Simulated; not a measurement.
# The band structure of honeycomb GeSe 3 layers

Honeycomb GeSe 3 layers, a = 3.663 Å in the plane. The bands below were computed with PBE (a plane-wave cutoff of 420 eV and 18 × 18 × 1 k-points). Zero is the top of the valence band.

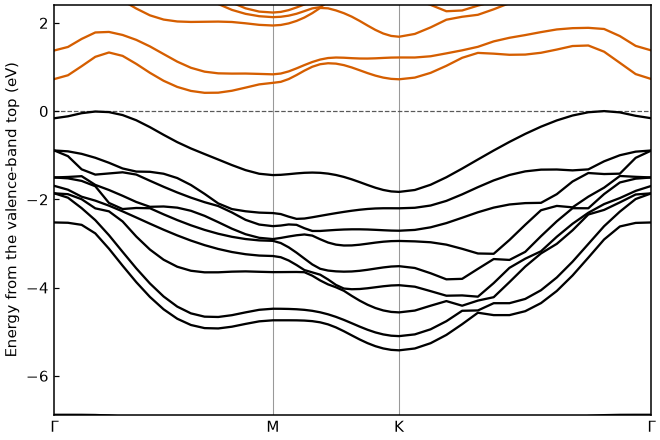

Along this path the valence-band top lies between Γ and K (about 19 % of the way from Γ) and the conduction-band bottom between M and Γ (about 31 % of the way from M). The gap between them is 0.41 eV and indirect; the smallest vertical gap is 0.89 eV, at Γ. Another maximum, between Γ and M (about 19 % of the way from Γ), lies only 10 meV lower. The top valence bands (9 of them) reach down to −5.4 eV. PBE as a rule gives too small a gap, so the measured one is probably larger. Spin–orbit coupling isn't included.

```
point  highest filled (eV)  lowest empty (eV)  difference (eV)
    Γ                −0.16               0.73             0.89
    M                −1.45               0.64             2.09
    K                −1.83               0.72             2.55
```

Cost of the run (SCF, bands and DOS, PBE-D3(BJ), GeSe, 6 atoms, k-mesh 18×18×1, cutoff 420 eV): 50 s of wall time on 4 threads of Arm Neoverse V1, shared host.
